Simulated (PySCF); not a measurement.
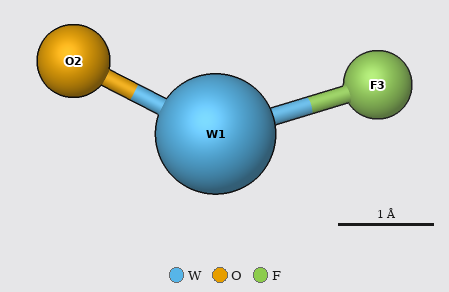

Fig. 1: The input geometry (ball-and-stick view, seen at a tilt; atoms are numbered from 1 in the order of the input). Sticks mark near contacts. Bond lengths as drawn: F–W 1.87 Å and O–W 1.68 Å.

## Frequency calculation of WOF

System: WOF, multiplicity 2.
Method: UKS-based PBE0, W def2-TZVP with ECP60, O def2-TZVP, F def2-TZVP; non-relativistic Hamiltonian with a scalar-relativistic core potential; density fitting (PySCF 2.14.0).

### The input
```python
from pyscf import gto, scf, dft
mol = gto.M(atom='''
W     -0.108540     0.010009    -0.041154
O      0.608862    -0.056147    -1.561720
F      0.537847    -0.049599     1.712791''',
    basis={'W': 'def2-TZVP', 'O': 'def2-TZVP', 'F': 'def2-TZVP'},
    ecp={'W': 'def2-TZVP'},
    charge=0, spin=1)
mf = dft.UKS(mol, xc='PBE0')
mf.grids.atom_grid = (75, 302)
aux = {'W': 'def2-universal-JKFIT', 'O': 'def2-universal-JKFIT', 'F': 'def2-universal-JKFIT'}
mf = mf.density_fit(auxbasis=aux)
mf.conv_tol = 1e-09
mf.diis_space = 10
mf.max_cycle = 60
mf.verbose = 4
mf.kernel()
```

The script is an equivalent of the set-up of the self-consistent field. The run itself was carried out by a driver, which started from the orbitals of the step before it where there was one and computed the further properties.

Launch command:
```bash
OMP_NUM_THREADS=4 python axn.py task.json out
```

### What the program printed
```
init E= -242.063952536207
  alpha nocc = 16  HOMO = -0.253273079673042  LUMO = -0.10385295774137
  beta  nocc = 15  HOMO = -0.262423012001353  LUMO = -0.113465200213505
  HOMO = -0.253273079673  LUMO = -0.113465200214  gap/eV = 3.80437
cycle= 1 E= -242.063952536147  delta_E= 6e-11  |g|= 1.39e-05  |ddm|= 9e-06
  alpha nocc = 16  HOMO = -0.2532724805182  LUMO = -0.103851533776787
  beta  nocc = 15  HOMO = -0.262421863260624  LUMO = -0.113464182894402
  HOMO = -0.253272480518  LUMO = -0.113464182894  gap/eV = 3.80438
cycle= 2 E= -242.063952535547  delta_E= 6e-10  |g|= 4.24e-05  |ddm|= 2.59e-05
  alpha nocc = 16  HOMO = -0.253273182738887  LUMO = -0.103853040946317
  beta  nocc = 15  HOMO = -0.262423132304146  LUMO = -0.113465235434512
  HOMO = -0.253273182739  LUMO = -0.113465235435  gap/eV = 3.80437
cycle= 3 E= -242.063952536218  delta_E= -6.71e-10  |g|= 2.35e-06  |ddm|= 2.02e-05
  alpha nocc = 16  HOMO = -0.253273045488753  LUMO = -0.103852811546396
  beta  nocc = 15  HOMO = -0.262422938787168  LUMO = -0.113465060215246
  HOMO = -0.253273045489  LUMO = -0.113465060215  gap/eV = 3.80437
cycle= 4 E= -242.063952536219  delta_E= -1.82e-12  |g|= 3.04e-07  |ddm|= 1.45e-06
  alpha nocc = 16  HOMO = -0.253273002496891  LUMO = -0.103852730927267
  beta  nocc = 15  HOMO = -0.26242288589933  LUMO = -0.113464983442255
  HOMO = -0.253273002497  LUMO = -0.113464983442  gap/eV = 3.80437
Extra cycle  E= -242.063952536219  delta_E= 7.39e-13  |g|= 3.84e-07  |ddm|= 9.12e-07
converged SCF energy = -242.063952536219  <S^2> = 1.6075538  2S+1 = 2.7258421
```

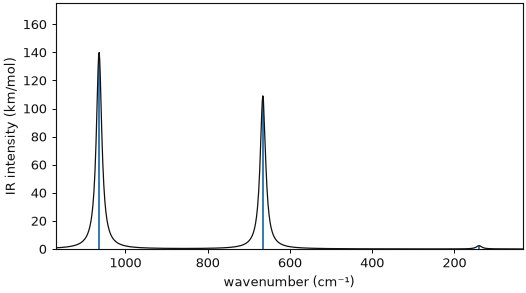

Fig. 2: Harmonic infrared spectrum, unscaled: sticks (degenerate modes added up, dark ones marked on the axis) with a Lorentzian envelope of 16 cm⁻¹ full width, scaled to the tallest stick. 3 modes from 140 to 1064 cm⁻¹, none imaginary. The strongest line is at 1064 cm⁻¹ (140 km/mol). All modes, in cm⁻¹ (km/mol): 140 (2.3), 666 (109), 1064 (140).

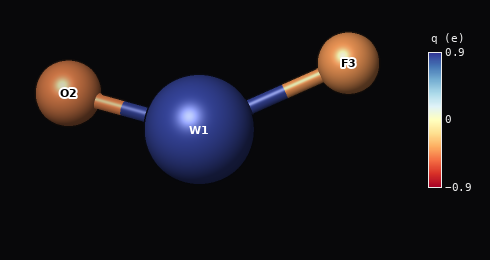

Fig. 3: Mulliken charges, as the colour of each atom (ball-and-stick view, seen at a tilt; atoms are numbered from 1 in the order of the input). By element: W +0.85, O −0.45 and F −0.41 e.

### Results in brief

- outcome: converged
- total energy: −242.063953 hartree
- ⟨S²⟩: 1.608
- zero-point energy: 0.004260 hartree
- dipole moment: 1.65 D
- wavenumbers, lowest and highest: 140 and 1064 cm⁻¹
- hardware: 4 threads of AMD EPYC (Zen 5), 176 GiB of memory available, shared host
- wall time: 31 s (CPU time 2.2 min)
- peak memory: 1 GiB

Checks after the run noted: spin contamination. ⟨S²⟩ is 1.61 against 0.75 for a pure state: the solution is spin-contaminated.
